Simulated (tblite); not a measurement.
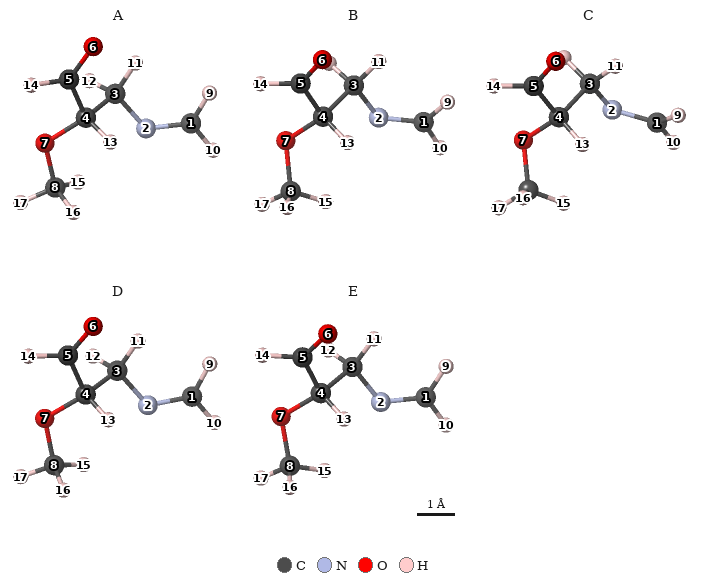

5 geometries from one relaxation of C₅H₉NO₂, in shuffled order. Style: ball-and-stick. Shown at a tilt.

The calculation used GFN2-xTB geometry optimisation, gas phase (tblite 0.8.0). 

> Put them in the order of the run, from the start to the converged end.

C, B, E, D, A. They are steps 0, 32, 45, 73, 126, at +0.454 eV, +0.115 eV, +0.062 eV, +0.018 eV relative to the last. Over 126 geometry steps the energy falls by 0.454 eV. The largest move after the best rigid fit is that of H15, 1.06 Å. Largest moves by element: H 1.06 Å, N 0.63 Å, O 0.57 Å, C 0.31 Å. Some distances before and after: C1–N2 1.294 → 1.251 Å, C8–H16 1.137 → 1.097 Å, C4–O7 1.376 → 1.402 Å, C3–C4 1.524 → 1.548 Å. Among the angles between lasting bonds that change: O7–C8–H16 105.3° → 110.7°, C4–C5–H14 117.2° → 112.3°, C4–O7–C8 109.5° → 114.3°. Among other motions, groups turn about C4–O7 by about 45°, C3–C4 by about 25°. Cost: 0.6 s on 1 thread of Arm Neoverse V2 (shared host).
